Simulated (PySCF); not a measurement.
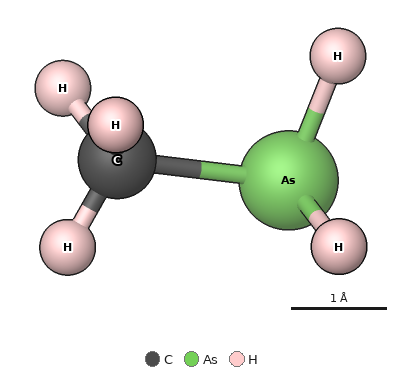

Figure 1. The input geometry (ball-and-stick view, seen at a tilt).

Geometry relaxation of CH5As

CH5As (methylarsine), SMILES C[AsH2], computed with PBE0-D3(BJ)/def2-SVP geometry optimisation, gas phase (PySCF 2.14.0).

### Input file
```
{"job": {"xc": "PBE0", "basis": "def2-SVP", "d3": "d3bj", "grid": 1, "maxiter": 30, "shake": 0.01, "kind": "geom"}, "charge": 0, "multiplicity": 1}
C     -0.744390    -0.151040    -0.049690
As     1.090420     0.072440    -0.683910
H     -1.418270     0.606430    -0.560210
H     -1.098520    -1.115070    -0.320900
H     -0.854070     0.000250     1.011720
H      1.361640     1.314030     0.131570
H      1.697140    -0.756140     0.421490
```

The first line tells a small driver script what to run in PySCF; the rest is the geometry in Å.

Launched with:
```bash
OMP_NUM_THREADS=1 python <driver script> task.json out
```

### What the program printed
```
step   0  E = -2276.34672875  max force = 0.037684
step   1  E = -2276.34830663  max force = 0.009903
step   2  E = -2276.34923726  max force = 0.003302
step   3  E = -2276.34934885  max force = 0.000750
step   4  E = -2276.34935318  max force = 0.000232
optimisation converged
```

### Trajectory as extended XYZ (Å, eV, eV/Å), 5 frames, from step=0 to step=4
```
7
Properties=species:S:1:pos:R:3:forces:R:3 step=0 energy=-61942.54955
C    -0.7444   -0.1510   -0.0497   -0.6159   1.9378  -0.7600
As    1.0904    0.0724   -0.6839    0.0755   0.0006  -0.2359
H    -1.4183    0.6064   -0.5602    0.7034  -0.6972   0.3774
H    -1.0985   -1.1151   -0.3209   -0.4282  -1.2918  -0.3183
H    -0.8541    0.0003    1.0117    0.0182   0.0051   0.7324
H     1.3616    1.3140    0.1316    0.0499   0.3608   0.0477
H     1.6971   -0.7561    0.4215    0.1970  -0.3152   0.1567
7
Properties=species:S:1:pos:R:3:forces:R:3 step=1 energy=-61942.59249
C    -0.7769   -0.0141   -0.2448    0.3328  -0.5092   0.1422
As    1.1930   -0.0773   -0.3912    0.1192   0.0642   0.1533
H    -1.0663    0.6571   -1.0549   -0.3774   0.2692   0.0002
H    -1.1761   -1.0192   -0.4776    0.0438   0.2281   0.1102
H    -1.1285    0.3214    0.7454   -0.0266   0.0097  -0.3036
H     1.4226    1.2458    0.3485    0.0269  -0.0967  -0.0728
H     1.4917   -0.8891    0.8720   -0.1187   0.0349  -0.0294
7
Properties=species:S:1:pos:R:3:forces:R:3 step=2 energy=-61942.61781
C    -0.7622   -0.0190   -0.2535    0.1698  -0.0336  -0.1589
As    1.2101   -0.0735   -0.3901   -0.0342  -0.0461   0.0202
H    -1.1134    0.6672   -1.0386   -0.0905   0.0098   0.1005
H    -1.1595   -1.0199   -0.4758    0.0172   0.0118   0.0166
H    -1.1174    0.3079    0.7301   -0.0328   0.0405   0.0142
H     1.4533    1.2433    0.3417   -0.0049   0.0161  -0.0004
H     1.4485   -0.8813    0.8835   -0.0247   0.0015   0.0079
7
Properties=species:S:1:pos:R:3:forces:R:3 step=3 energy=-61942.62085
C    -0.7527   -0.0184   -0.2601    0.0135   0.0194  -0.0386
As    1.2149   -0.0769   -0.3909   -0.0052  -0.0082   0.0074
H    -1.1324    0.6716   -1.0269   -0.0043   0.0035   0.0040
H    -1.1471   -1.0203   -0.4775   -0.0105  -0.0205  -0.0039
H    -1.1063    0.3058    0.7258   -0.0042  -0.0031   0.0285
H     1.4560    1.2431    0.3369    0.0071   0.0060  -0.0023
H     1.4271   -0.8802    0.8899    0.0036   0.0029   0.0048
7
Properties=species:S:1:pos:R:3:forces:R:3 step=4 energy=-61942.62097
C    -0.7529   -0.0184   -0.2613   -0.0019   0.0119  -0.0021
As    1.2150   -0.0778   -0.3901    0.0000  -0.0081   0.0008
H    -1.1344    0.6736   -1.0253    0.0042   0.0016   0.0021
H    -1.1479   -1.0204   -0.4801   -0.0006  -0.0033  -0.0035
H    -1.1059    0.3028    0.7267    0.0004  -0.0079   0.0049
H     1.4594    1.2435    0.3347   -0.0021   0.0015  -0.0038
H     1.4263   -0.8787    0.8926    0.0001   0.0042   0.0017
```

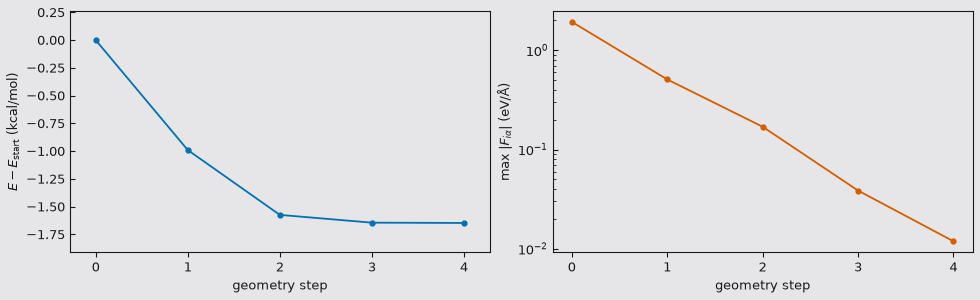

Figure 2. Progress of the relaxation, step by step (steps are counted from 0).

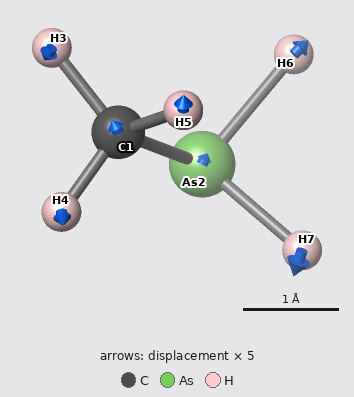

Figure 3. The starting structure with the displacements as blue arrows, magnified 5 times (ball-and-stick view, seen at a tilt). The two geometries are laid on each other by the best rigid fit. The atom that moves furthest after the best rigid fit is H7 (0.064 Å). Largest moves by element: H 0.064 Å, C 0.031 Å, As 0.026 Å. Distances before and after: C1–H4 1.062 → 1.099 Å, C1–H3 1.135 → 1.099 Å, C1–H5 1.078 → 1.097 Å, C1–As2 1.954 → 1.973 Å. Among the angles that change: H6–As2–H7 89.1° → 91.9°, H3–C1–H5 106.8° → 109.3°. After 4 geometry steps the energy has fallen by 1.65 kcal/mol. The largest force component goes from 1.9 to 0.012 eV/Å. (Atoms are counted from 1 in the order of the input.)

### Key numbers

- outcome: converged
- total energy: −2276.349353 hartree
- dipole moment: 0.98 D
- point group: C1
- hardware: 1 CPU thread, shared host
- wall time: 6.7 s
- peak memory: 0.31 GiB

Hardware used: one thread of Arm Neoverse V2. The machine was shared with other jobs.
